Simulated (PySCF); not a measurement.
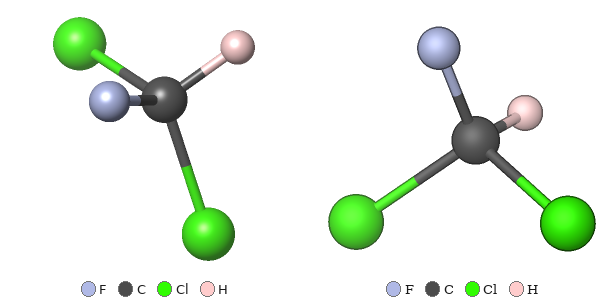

Simulated data, not a measurement (program: PySCF).

Two views of one molecule.

### Which formula does it have?

CHCl2F, 5 atoms: 1 carbon, 1 hydrogen, 2 chlorine and 1 fluorine.

### Which point group does it belong to?

Cs.

### Count the bonded pairs by element.

2 C–Cl, 1 C–F, 1 C–H.

### Name some functional groups or characteristic bonds that it holds.

Among them: C–F bond, C–Cl bond.

### Write the SMILES.

FC(Cl)Cl

Timing: the PBE0-D3(BJ)/def2-SVP geometry optimisation behind this (5 atoms in its input) took 8.1 s (wall time) on one thread (processor not recorded).
